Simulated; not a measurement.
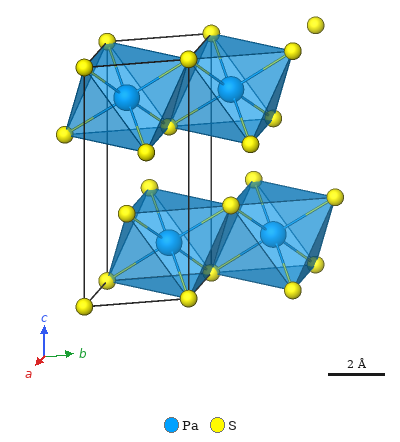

The structure as given in the input (polyhedral view of the cell of the calculation, repeated 1 × 2 × 1, seen slightly off an axis; polyhedra are completed across the faces of the cell).

# Geometry relaxation of Pa2S3 (part 1 of 2)

The run: geometry relaxation of Pa2S3 (P-3m1, 5 atoms in the cell). Method and program: DFT PBEsol, scalar-relativistic, plane waves, PAW, spin-polarised.

The structure was built on a prototype by a generator; it need not be a known phase. It belongs to a series of runs on one base structure; here: volume 23.845 Å³/atom.

### The input
```yaml
crystal:
  lattice:
    - [3.9405184618, 0.0, 0.0]
    - [-1.9702592309, 3.412589092, 0.0]
    - [0.0, 0.0, 8.8659340215]
  atoms:
    - { symbol: Pa, position: [0.3333333333, 0.6666666667, 0.1733933427], spin: 0.05 }
    - { symbol: Pa, position: [0.6666666667, 0.3333333333, 0.8266066573], spin: 0.05 }
    - { symbol: S, position: [0.0, 0.0, 0.0] }
    - { symbol: S, position: [0.3333333333, 0.6666666667, 0.6582274858] }
    - { symbol: S, position: [0.6666666667, 0.3333333333, 0.3417725142] }
basis:
  ecutwfc: 420
  ecutrho_ratio: 4
kpoints:
  mp_grid: { grid: [8, 8, 4] }
hamiltonian:
  xc: pbesol
scf:
  occupations: { method: gaussian, width: 0.05 }
output:
  forces: true
  stress: true
  eigenvalues: true
  populations: true
magnetization:
  spin_polarized: true
relax:
  f_tol: 0.04
  max_steps: 40
  cell: { stress_tol: 0.4, fix: [volume] }
```

Machine: 4 threads of an x86-64 CPU, shared host.

### Log
```
Warning: where an SCF of this run starts from atoms to list the orders of its open shells, Pa (sites 0, 1, from 0) starts with 1.24 μB on its 5f shell, in the place of the 0.05 μB that the deck gives it: an open f shell starts with all that it can hold by Hund's first rule. To start from spheres of the given moment, type scf.initial_density.shell_occupations: []
Pa: projections on atomic orbitals take those of the free atom [Xe 4f14 5d10] 5f2 6s2 6p6 6d1 7s2, of charge +0.00 (hamiltonian.pseudopotentials.projection_atoms); the dataset's partial waves leave at most 6.5e-5 of an orbital's norm unspanned inside its sphere
band count auto-derived: 40 (N_el = 44.0; filled up to band 22; 28 by the electrons, moments and atoms)
Engine: dft, x86_64-unknown-linux-gnu
Pseudopotentials: kind: paw
Pseudopotential: Pa, paw, valence charge 13, recommended cutoff 420 eV (normal), Pa.paw
Pseudopotential: S, paw, valence charge 6, recommended cutoff 420 eV (normal), S.paw
Functional definition: PBEsol
  exchange = pbesol_x
  correlation = pbesol_c
Crystal: 5 atoms, lattice volume = 119.223 Å³
Basis set: ecut = 420 eV, 2369 PW (Γ), exchange–correlation on 54×54×120 points (8 copies of the dense FFT grid, shifted against one another)
Bands: 40, of which v1, the nominal top of the filled ones, is band 22 counted from 1 (21 counted from 0)
Symmetry: 12 space group operations
Space group: P-3m1 (ITA 164), of the structure as read, at distance tolerance 4.9e-5 Å
Magnetic group: BNS 164.85 (UNI 1315), of the structure as read, at distance tolerance 4.9e-5 Å
k-points: 35 of 256
Non-local potential: Pa, projectors of the file, l = 0: 3, l = 1: 2, l = 2: 2, l = 3: 3
Non-local potential: S, projectors of the file, l = 0: 2, l = 1: 2, l = 2: 2
PAW form: soft (Blöchl's): semilocal exchange-correlation on the pseudo side does not see the compensation charge
PAW frozen core: Pa, regenerated for the run's functional, and the local potential with it (the file was generated under x = pbe(κ = 0.804, μ = 0.2195149727645171), c = pbe(β = 0.06672455060314922))
PAW frozen core: S, regenerated for the run's functional, and the local potential with it (the file was generated under x = pbe(κ = 0.804, μ = 0.2195149727645171), c = pbe(β = 0.06672455060314922))
PAW one-centre angular grid: Pa, 590 points (default); XC on 64 Gauss nodes
PAW one-centre angular grid: S, 110 points (default); XC on 64 Gauss nodes
Initial density: superposition of atomic densities (chi_scale 0.1, normalization cell, long waves kept (reshape's long-wave potential 0.36 eV rms))
Starting moments: Σ|m| = 0.1 μB on 2 of 5 sites
Initial wavefunctions: pseudopotential atomic-orbital guess
Functional: x = pbesol(κ = 0.804, μ = 0.12345679012345678), c = pbesol(β = 0.046)
SCF iter   1: F=—  HF=-29599.855596 eV  |F-HF|=—  |Δ(HF+E_count)|=         —  Δρ=4.41e-2 (↑4.41e-2 ↓4.22e-2)  dr2=2.04e1  dr2_m=1.39e0  M=0.283 μB ∫|m|=0.407 μB  β_m=0.30  ethr=3.10e-3  ⟨swp⟩=6.0  Hψ=12543  notcnv=0  defer=1
Mixer restart at iter 1: flushing history
preconditioner: auto → Kerker (q_TF=auto, 2.311 Å⁻¹)  [metal: Δε(μ)=0.031 eV  Ē_g=11.224 eV  σ=0.050 eV  W_gap=0.34  n_scr=24 (ndim 8)  ℏωp=21.5 eV  f_vac=0.006  D(μ)=2.82/eV (n_scr^D=22)]
spin=Collinear: Kerker preconditioning applied to the charge; magnetization (m = ρ↑ − ρ↓) channel mixes plain (no charge-response kernel on spin).
SCF iter   2: F=—  HF=-29598.634875 eV  |F-HF|=—  |Δ(HF+E_count)|=    1.22e0  Δρ=3.06e-2 (↑3.06e-2 ↓2.96e-2)  dr2=1.23e1  dr2_m=6.62e-1  M=0.328 μB ∫|m|=0.424 μB  β_m=0.65  ethr=3.10e-3  ⟨swp⟩=1.2  Hψ=3399  notcnv=0  defer=449
SCF iter   3: F=—  HF=-29596.911585 eV  |F-HF|=—  |Δ(HF+E_count)|=    1.72e0  Δρ=6.37e-3 (↑5.14e-3 ↓6.37e-3)  dr2=1.23e0  dr2_m=3.77e-3  M=0.152 μB ∫|m|=0.192 μB  β_m=0.82  ethr=3.10e-3  ⟨swp⟩=2.9  Hψ=4729  notcnv=0  defer=716
SCF iter   4: F=—  HF=-29596.688511 eV  |F-HF|=—  |Δ(HF+E_count)|=   2.23e-1  Δρ=2.88e-3 (↑2.88e-3 ↓2.51e-3)  dr2=1.34e-1  dr2_m=1.71e-3  M=0.010 μB ∫|m|=0.018 μB  β_m=0.91  ethr=2.79e-3  ⟨swp⟩=2.6  Hψ=4047  notcnv=0  defer=642
SCF iter   5: F=—  HF=-29596.670123 eV  |F-HF|=—  |Δ(HF+E_count)|=   1.84e-2  Δρ=1.46e-3 (↑1.02e-3 ↓1.46e-3)  dr2=1.18e-2  dr2_m=2.38e-4  M=-0.032 μB ∫|m|=0.037 μB  β_m=0.95  ethr=3.05e-4  ⟨swp⟩=2.1  Hψ=3946  notcnv=0  defer=642
SCF iter   6: F=—  HF=-29596.679258 eV  |F-HF|=—  |Δ(HF+E_count)|=   9.14e-3  Δρ=6.81e-4 (↑4.32e-4 ↓6.81e-4)  dr2=1.72e-3  dr2_m=6.18e-5  M=-0.027 μB ∫|m|=0.032 μB  β_m=0.98  ethr=2.69e-5  ⟨swp⟩=2.0  Hψ=4328  notcnv=0  defer=642
SCF iter   7: F=—  HF=-29596.681243 eV  |F-HF|=—  |Δ(HF+E_count)|=   1.98e-3  Δρ=1.30e-4 (↑1.30e-4 ↓1.26e-4)  dr2=7.59e-5  dr2_m=3.09e-6  M=-0.011 μB ∫|m|=0.013 μB  β_m=0.99  ethr=3.92e-6  ⟨swp⟩=2.0  Hψ=4958  notcnv=0  defer=642
SCF iter   8: F=—  HF=-29596.681364 eV  |F-HF|=—  |Δ(HF+E_count)|=   1.21e-4  Δρ=7.84e-5 (↑7.84e-5 ↓5.20e-5)  dr2=1.22e-5  dr2_m=2.93e-6  M=-0.006 μB ∫|m|=0.007 μB  β_m=0.99  ethr=1.73e-7  ⟨swp⟩=2.0  Hψ=3696  notcnv=0  defer=642
SCF iter   9: F=—  HF=-29596.681397 eV  |F-HF|=—  |Δ(HF+E_count)|=   3.33e-5  Δρ=3.08e-5 (↑3.08e-5 ↓1.54e-5)  dr2=3.07e-6  dr2_m=2.36e-7  M=-0.002 μB ∫|m|=0.003 μB  β_m=1.00  ethr=2.78e-8  ⟨swp⟩=2.0  Hψ=3660  notcnv=0  defer=642
SCF iter  10: F=—  HF=-29596.681400 eV  |F-HF|=—  |Δ(HF+E_count)|=   3.37e-6  Δρ=8.66e-6 (↑6.38e-6 ↓8.66e-6)  dr2=1.23e-7  dr2_m=4.60e-8  M=-0.001 μB ∫|m|=0.001 μB  β_m=1.00  ethr=6.99e-9  ⟨swp⟩=2.0  Hψ=4367  notcnv=0  defer=642
SCF iter  11: F=—  HF=-29596.681401 eV  |F-HF|=—  |Δ(HF+E_count)|=   1.23e-7  Δρ=2.51e-6 (↑1.72e-6 ↓2.51e-6)  dr2=1.06e-8  dr2_m=3.27e-9  M=-0.000 μB ∫|m|=0.000 μB  β_m=1.00  ethr=2.80e-10  ⟨swp⟩=2.5  Hψ=4364  notcnv=0  defer=642
iter 12 did not close the SCF: its close was put off for a magnetic moment that had not settled (scf_convergence_deferred on its scf_iter line)
SCF iter  12: F=-29596.681401 eV  HF=-29596.681401 eV  |F-HF|=1.50e-9  |Δ(HF+E_count)|=   1.36e-8  Δρ=1.18e-6 (↑6.27e-7 ↓1.18e-6)  dr2=5.27e-9  dr2_m=2.78e-10  M=-0.000 μB ∫|m|=0.000 μB  β_m=1.00  ethr=2.41e-11  ⟨swp⟩=8.6  Hψ=14322  notcnv=0
SCF iter  13: F=-29596.681401 eV  HF=-29596.681401 eV  |F-HF|=1.82e-11  |Δ(HF+E_count)|=   1.71e-9  Δρ=2.34e-7 (↑2.34e-7 ↓1.61e-7)  dr2=2.50e-10  dr2_m=1.48e-11  M=-0.000 μB ∫|m|=0.000 μB  ethr=1.20e-11  ⟨swp⟩=1.1  Hψ=6657  notcnv=0
WARN: the starting moments were not kept: the SCF closed with an absolute magnetisation of 2.8e-5 μB, where they sum to 0.1 μB in size (2 sites). That is at most 0.1 of that sum. Measured as dr2_m measures the in/out step, that magnetisation stands 8.9e-11 eV from none, at or under the dr2_threshold of 1.0e-7 eV: it is no larger than a step whose dr2_m would equal this threshold. The system may hold no moment; this SCF shows only that its start led to no more than that. To try another start: raise the starting moments (crystal.atoms[].spin, magnetization.per_species, magnetization.initial_magnetization, or on a non-collinear deck that types none of these the spinor_matrix: blocks that start its atoms; where the total moment is fixed, keep their sum and leave initial_magnetization as it is; typed ones take the place of any that the run laid by itself, positive ones on a crystal's lanthanoids without a Hubbard term where scf.initial_density.shell_occupations: [] is typed) or, if the notice of its spin-set hold's release reads "site moments contracting" or "site moments show no strong build", lengthen the hold (scf.mixing.spin_hold: { on: { confirm: 4 } }). Each may lead to a state that holds a moment. A second SCF, from the converged charge density, with the starting moments and any scf.initial_density.shell_occupations laid on it anew, would have followed, and was not run: the deck does not ask for one (magnetization.retry_lost_moments is false, the default). To let it run, set magnetization.retry_lost_moments: true and run the deck again, where that key's refused combinations let it; where memory then withholds it, that run's warning says so.
SCF 1 converged in 13 iterations: F = -29596.681401 eV  dr2 = 2.50e-10
  greatest PAW one-centre occupation: 0.984 electrons in one spin orbital (limit 2), on the Pa atom at site 1 (counted from 0), in its partial waves of l = 0
relax step   1: F+E_penalty+E_count = -29596.68140057 eV  Δ(F+E_penalty+E_count) = +0.000e0 eV  max|allowed force component| = 5.066e-1 eV/Å  Δτ_max = 0.0000 Å  P = -3.921 GPa  Ω = 119.223 Å³  fix = [volume]  reactions: volume -3.921 GPa  (13 SCF iters, dr2 threshold 1.00e-7 eV, accepted)
Basis set: ecut = 420 eV, 2345 PW (Γ), exchange–correlation on 54×54×120 points (8 copies of the dense FFT grid, shifted against one another)
Initial density: handed on by an earlier stage of this run
Starting moments: Σ|m| = 0.1 μB on 2 of 5 sites; this step starts from the density that it was given
Initial wavefunctions: those handed on with the density
iter 1 solved again at ethr=6.76e-4 eV; its pass at ethr=3.10e-3 eV (dr2=2.98e-1 eV) is discarded
SCF iter   1: F=—  HF=-29596.742181 eV  |F-HF|=—  |Δ(HF+E_count)|=         —  Δρ=5.16e-3 (↑5.13e-3 ↓5.16e-3)  dr2=3.04e-1  dr2_m=6.45e-6  M=0.002 μB ∫|m|=0.003 μB  β_m=0.30  ethr=6.76e-4  ⟨swp⟩=1.9  Hψ=14906  notcnv=0
preconditioner: auto → Kerker (q_TF=auto, 2.311 Å⁻¹)  [metal: Δε(μ)=0.022 eV  Ē_g=11.246 eV  σ=0.050 eV  W_gap=0.24  n_scr=24 (ndim 8)  ℏωp=21.5 eV  f_vac=0.048  D(μ)=6.33/eV (n_scr^D=50)]
spin=Collinear: Kerker preconditioning applied to the charge; magnetization (m = ρ↑ − ρ↓) channel mixes plain (no charge-response kernel on spin).
SCF iter   2: F=—  HF=-29596.720344 eV  |F-HF|=—  |Δ(HF+E_count)|=   2.18e-2  Δρ=3.64e-3 (↑3.62e-3 ↓3.64e-3)  dr2=1.69e-1  dr2_m=3.56e-6  M=0.002 μB ∫|m|=0.003 μB  β_m=0.65  ethr=6.76e-4  ⟨swp⟩=1.0  Hψ=2800  notcnv=0
SCF iter   3: F=—  HF=-29596.692758 eV  |F-HF|=—  |Δ(HF+E_count)|=   2.76e-2  Δρ=4.49e-4 (↑4.44e-4 ↓4.49e-4)  dr2=6.96e-3  dr2_m=9.02e-8  M=0.001 μB ∫|m|=0.001 μB  β_m=0.76  ethr=3.84e-4  ⟨swp⟩=2.9  Hψ=4759  notcnv=0
SCF iter   4: F=—  HF=-29596.691789 eV  |F-HF|=—  |Δ(HF+E_count)|=   9.69e-4  Δρ=2.79e-4 (↑2.77e-4 ↓2.79e-4)  dr2=8.05e-4  dr2_m=1.87e-8  M=0.000 μB ∫|m|=0.000 μB  β_m=0.88  ethr=1.58e-5  ⟨swp⟩=1.5  Hψ=3479  notcnv=0
SCF iter   5: F=—  HF=-29596.691642 eV  |F-HF|=—  |Δ(HF+E_count)|=   1.47e-4  Δρ=7.07e-5 (↑7.07e-5 ↓7.04e-5)  dr2=9.35e-5  dr2_m=8.38e-10  M=0.000 μB ∫|m|=0.000 μB  β_m=0.94  ethr=1.83e-6  ⟨swp⟩=2.4  Hψ=3675  notcnv=0  defer=8
SCF iter   6: F=—  HF=-29596.691667 eV  |F-HF|=—  |Δ(HF+E_count)|=   2.54e-5  Δρ=3.79e-5 (↑3.76e-5 ↓3.79e-5)  dr2=2.21e-5  dr2_m=1.36e-10  M=-0.000 μB ∫|m|=0.000 μB  β_m=0.97  ethr=2.12e-7  ⟨swp⟩=2.6  Hψ=3700  notcnv=0  defer=2
SCF iter   7: F=—  HF=-29596.691683 eV  |F-HF|=—  |Δ(HF+E_count)|=   1.53e-5  Δρ=1.33e-5 (↑1.33e-5 ↓1.32e-5)  dr2=1.75e-6  dr2_m=5.39e-11  M=-0.000 μB ∫|m|=0.000 μB  β_m=0.98  ethr=5.02e-8  ⟨swp⟩=2.0  Hψ=4032  notcnv=0
SCF iter   8: F=—  HF=-29596.691685 eV  |F-HF|=—  |Δ(HF+E_count)|=   2.71e-6  Δρ=6.26e-6 (↑6.26e-6 ↓6.24e-6)  dr2=4.03e-7  dr2_m=2.53e-12  M=-0.000 μB ∫|m|=0.000 μB  β_m=0.99  ethr=3.98e-9  ⟨swp⟩=2.1  Hψ=3824  notcnv=0
SCF iter   9: F=-29596.691686 eV  HF=-29596.691686 eV  |F-HF|=9.27e-8  |Δ(HF+E_count)|=   7.49e-7  Δρ=3.12e-6 (↑3.12e-6 ↓3.09e-6)  dr2=1.26e-7  dr2_m=9.88e-13  M=-0.000 μB ∫|m|=0.000 μB  ethr=9.16e-10  ⟨swp⟩=6.8  Hψ=13050  notcnv=0
the starting moments were not kept: the SCF closed with an absolute magnetisation of 2.1e-6 μB, where they sum to 0.1 μB in size (2 sites). That is at most 0.1 of that sum. Measured as dr2_m measures the in/out step, that magnetisation stands 5.3e-13 eV from none, at or under the dr2_threshold of 5.0e-7 eV: it is no larger than a step whose dr2_m would equal this threshold.
SCF 2 converged in 9 iterations: F = -29596.691686 eV  dr2 = 1.26e-7
relax step   2: F+E_penalty+E_count = -29596.69168593 eV  Δ(F+E_penalty+E_count) = -1.029e-2 eV  max|allowed force component| = 5.235e-1 eV/Å  Δτ_max = 0.1973 Å  P = +2.191 GPa  Ω = 119.223 Å³  energy of the carried Pulay correction = +7.007e-18 eV  fix = [volume]  reactions: volume +2.191 GPa  (9 SCF iters, dr2 threshold 5.00e-7 eV, accepted)
Basis set: ecut = 420 eV, 2347 PW (Γ), exchange–correlation on 54×54×120 points (8 copies of the dense FFT grid, shifted against one another)
iter 1 solved again at ethr=2.38e-4 eV; its pass at ethr=3.10e-3 eV (dr2=1.05e-1 eV) is discarded
SCF iter   1: F=—  HF=-29596.764910 eV  |F-HF|=—  |Δ(HF+E_count)|=         —  Δρ=2.76e-3 (↑2.74e-3 ↓2.76e-3)  dr2=1.05e-1  dr2_m=1.34e-6  M=-0.001 μB ∫|m|=0.002 μB  β_m=0.30  ethr=2.38e-4  ⟨swp⟩=2.2  Hψ=14459  notcnv=0
preconditioner: auto → Kerker (q_TF=auto, 2.311 Å⁻¹)  [metal: Δε(μ)=0.007 eV  Ē_g=11.142 eV  σ=0.050 eV  W_gap=0.08  n_scr=24 (ndim 8)  ℏωp=21.5 eV  f_vac=0.030  D(μ)=6.72/eV (n_scr^D=50)]
spin=Collinear: Kerker preconditioning applied to the charge; magnetization (m = ρ↑ − ρ↓) channel mixes plain (no charge-response kernel on spin).
SCF iter   2: F=—  HF=-29596.757704 eV  |F-HF|=—  |Δ(HF+E_count)|=   7.21e-3  Δρ=1.94e-3 (↑1.93e-3 ↓1.94e-3)  dr2=5.94e-2  dr2_m=7.52e-7  M=-0.001 μB ∫|m|=0.001 μB  β_m=0.65  ethr=2.38e-4  ⟨swp⟩=1.0  Hψ=2802  notcnv=0
SCF iter   3: F=—  HF=-29596.748211 eV  |F-HF|=—  |Δ(HF+E_count)|=   9.49e-3  Δρ=2.86e-4 (↑2.85e-4 ↓2.86e-4)  dr2=2.11e-3  dr2_m=1.87e-8  M=-0.000 μB ∫|m|=0.001 μB  β_m=0.81  ethr=1.35e-4  ⟨swp⟩=2.2  Hψ=4348  notcnv=0
SCF iter   4: F=—  HF=-29596.747943 eV  |F-HF|=—  |Δ(HF+E_count)|=   2.67e-4  Δρ=1.40e-4 (↑1.40e-4 ↓1.40e-4)  dr2=2.17e-4  dr2_m=5.92e-9  M=-0.000 μB ∫|m|=0.000 μB  β_m=0.90  ethr=4.80e-6  ⟨swp⟩=2.2  Hψ=3462  notcnv=0
SCF iter   5: F=—  HF=-29596.747918 eV  |F-HF|=—  |Δ(HF+E_count)|=   2.50e-5  Δρ=3.86e-5 (↑3.84e-5 ↓3.86e-5)  dr2=3.86e-5  dr2_m=9.70e-10  M=-0.000 μB ∫|m|=0.000 μB  β_m=0.95  ethr=4.93e-7  ⟨swp⟩=2.7  Hψ=3931  notcnv=0
SCF iter   6: F=—  HF=-29596.747924 eV  |F-HF|=—  |Δ(HF+E_count)|=   5.49e-6  Δρ=2.08e-5 (↑2.08e-5 ↓2.07e-5)  dr2=6.05e-6  dr2_m=4.24e-11  M=-0.000 μB ∫|m|=0.000 μB  β_m=0.98  ethr=8.76e-8  ⟨swp⟩=2.1  Hψ=3122  notcnv=0
SCF iter   7: F=—  HF=-29596.747929 eV  |F-HF|=—  |Δ(HF+E_count)|=   4.85e-6  Δρ=7.37e-6 (↑7.37e-6 ↓7.32e-6)  dr2=5.04e-7  dr2_m=7.37e-12  M=0.000 μB ∫|m|=0.000 μB  β_m=0.99  ethr=1.37e-8  ⟨swp⟩=2.0  Hψ=3916  notcnv=0
SCF iter   8: F=-29596.747929 eV  HF=-29596.747930 eV  |F-HF|=1.80e-7  |Δ(HF+E_count)|=   7.23e-7  Δρ=6.79e-6 (↑6.79e-6 ↓6.73e-6)  dr2=3.68e-7  dr2_m=2.40e-12  M=0.000 μB ∫|m|=0.000 μB  ethr=1.14e-9  ⟨swp⟩=2.9  Hψ=9306  notcnv=0
the starting moments were not kept: the SCF closed with an absolute magnetisation of 7.7e-6 μB, where they sum to 0.1 μB in size (2 sites). That is at most 0.1 of that sum. Measured as dr2_m measures the in/out step, that magnetisation stands 6.0e-12 eV from none, at or under the dr2_threshold of 5.0e-7 eV: it is no larger than a step whose dr2_m would equal this threshold.
SCF 3 converged in 8 iterations: F = -29596.747929 eV  dr2 = 3.68e-7
```

Timing: the PBEsol fixed-volume relaxation behind this (5 atoms in its input) took 90 s of wall time on 4 threads (processor not recorded). The program was a development build.
